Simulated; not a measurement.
## Electronic structure of BH$_{3}$OSi (SMILES B[SiH]=O) in real space

| atom | x (Å) | y (Å) | z (Å) |
| --- | --- | --- | --- |
| B | 0.2581 | -0.5348 | -0.8547 |
| Si | -0.2381 | 0.4768 | 0.8063 |
| O | -0.4618 | 2.0025 | 0.7412 |
| H | -0.5914 | -0.9860 | -1.5802 |
| H | 1.4103 | -0.6471 | -1.1884 |
| H | -0.3770 | -0.3114 | 2.0758 |

Theory: RKS B3LYP-D4/def2-SVP.

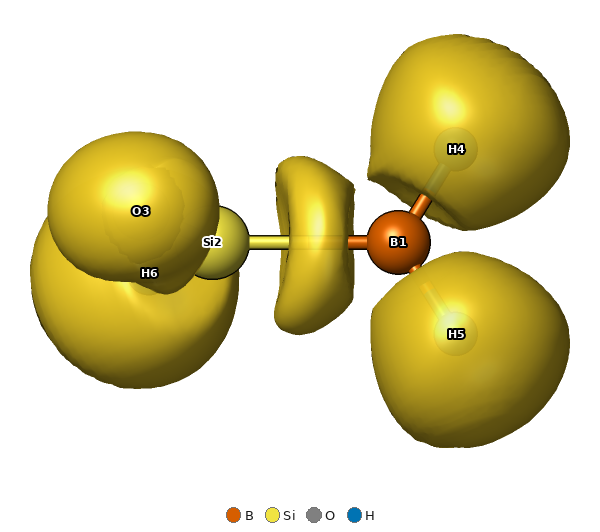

Figure 1. Isosurface of the electron localisation function at 0.75 (yellow), seen from one side. Only the valence region is drawn (cores and ρ < 0.01 e/Å³ removed).

Where are the electrons localised?

Answer. At this value the surface marks out one region between bonded B–Si atoms (shared pairs), three regions around hydrogen nuclei and one region wrapped around O (its lone pairs, merged into a ring or cap). Along the contacts the grid gives the following. Si–O (1.54 Å): the ELF peaks at about 0.85 between the atoms, as expected for a shared but strongly polarised pair. Si–B (2.01 Å): the ELF peaks at about 1 between the atoms: a covalent bond.

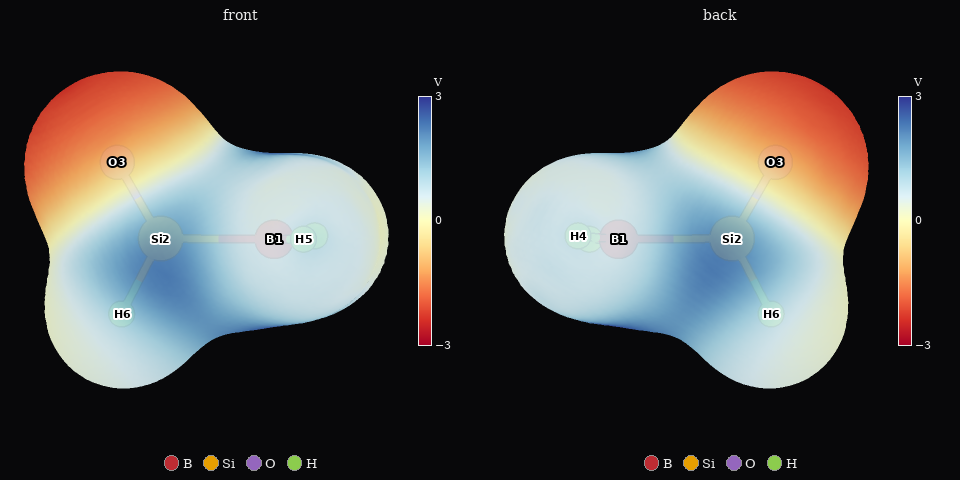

Figure 2. The electrostatic potential painted on the density surface at 0.002 e/bohr³, seen from the front and from behind; red is negative and blue positive.

Where is the surface potential most negative and most positive?

Answer. The most negative region (about −2.3 V) lies over O3, the most positive (about +2.6 V) over B1. O3 is a likely acceptor of a hydrogen bond.

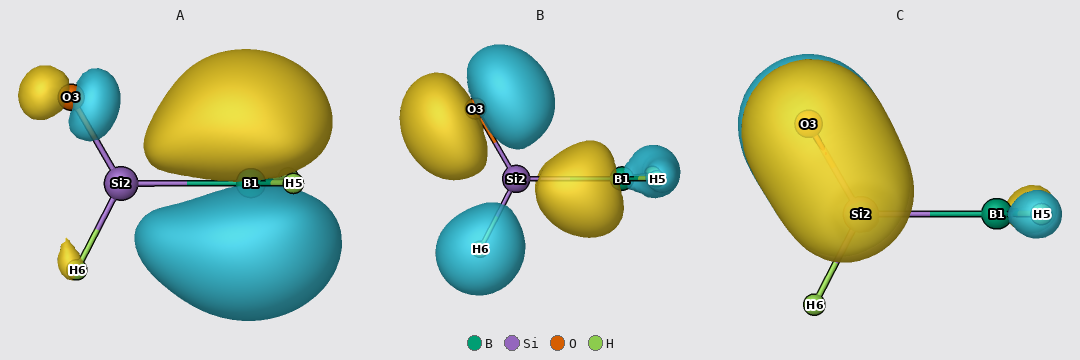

Figure 3. Three frontier orbitals at ±0.1 Å⁻³ᐟ² (yellow and cyan are the two phases), in no order.

Order the three orbitals by energy and name them.

Answer. C is the HOMO−1 (−8.37 eV). It lies mainly on O3 (about 70 %) and Si2 (about 25 %). B is the HOMO (−7.30 eV). It lies mainly on O3 (about 65 %), Si2 (about 15 %), B1 (about 10 %) and H6 (about 10 %). A is the LUMO (−3.23 eV). It lies mainly on B1 (about 65 %), H4 (about 5 %) and H5 (about 5 %).

What is the HOMO–LUMO gap?

Answer. 4.07 eV between the orbital energies.

Timing: the B3LYP-D4/def2-SVP relaxation behind this (6 atoms in its input) needed 35 s of wall time on one thread of Arm Neoverse V2. Command: `dft run input.yaml --threads 1 --pin off --max-ram 2048MiB --backend cpu --events-out ev --progress --plain --runs-dir out`. The host was shared, so the time is rough. The program was a development build.
